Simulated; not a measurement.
# C2H6FO: the cost of one run

Method: UKS PBE-D4/def2-SVP.

## (1) The starting structure

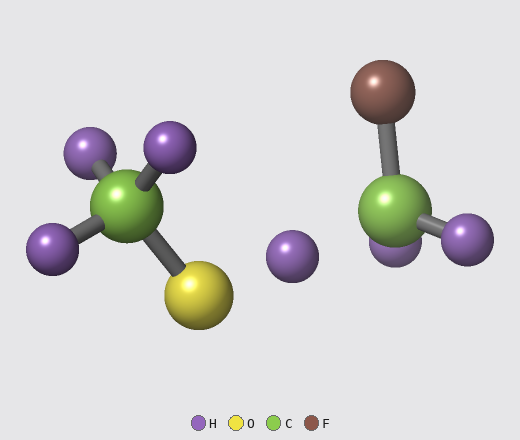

Start, viewed from a chosen angle; hydrogen purple, oxygen yellow, carbon green, fluorine brown.

Structure file:

```xyz
10

H    -0.5851   -0.3519   -0.1821
O     0.2413   -1.1281    0.4025
C     1.3719   -0.4732    0.8008
C    -1.4435    0.5191   -0.8479
F    -0.8336    1.7193   -0.8188
H     1.1804    0.2790    1.5800
H     2.0296   -1.2413    1.2308
H     1.9142   -0.0093   -0.0356
H    -1.5177    0.1501   -1.8640
H    -2.3576    0.5364   -0.2658
```

## (2) Pulling towards end A

Springs on the bonds that form and break draw the guess towards this end; the thresholds are loose.

Contents of input.yaml:

```yaml
crystal:
  periodic: [false, false, false]
  atoms:
    - { symbol: H, position_ang: [-0.5851, -0.3519, -0.1821] }
    - { symbol: O, position_ang: [0.2413, -1.1281, 0.4025] }
    - { symbol: C, position_ang: [1.3719, -0.4732, 0.8008] }
    - { symbol: C, position_ang: [-1.4435, 0.5191, -0.8479] }
    - { symbol: F, position_ang: [-0.8336, 1.7193, -0.8188] }
    - { symbol: H, position_ang: [1.1804, 0.279, 1.58] }
    - { symbol: H, position_ang: [2.0296, -1.2413, 1.2308] }
    - { symbol: H, position_ang: [1.9142, -0.0093, -0.0356] }
    - { symbol: H, position_ang: [-1.5177, 0.1501, -1.864] }
    - { symbol: H, position_ang: [-2.3576, 0.5364, -0.2658] }
magnetization:
  spin_polarized: true
  initial_magnetization: 1
basis:
  gaussian: { orbitals: def2-SVP }
hamiltonian:
  xc: pbe
  dispersion: d4
relax:
  f_tol: 0.15
  max_steps: 25
  restrain:
    - { distance: [0, 3], at: 2.37, k: 30.0 }
    - { distance: [1, 0], at: 0.97, k: 30.0 }
output:
  orbitals: {}
```

The run is started by

```
> dft run input.yaml --threads 2 --pin off --max-ram 3072MiB --backend cpu --events-out ev --progress --plain --runs-dir out
```

What time and memory should one allow on 2 threads of Arm Neoverse V2, shared host?

About 24 s, with a peak of 0.14 GiB.
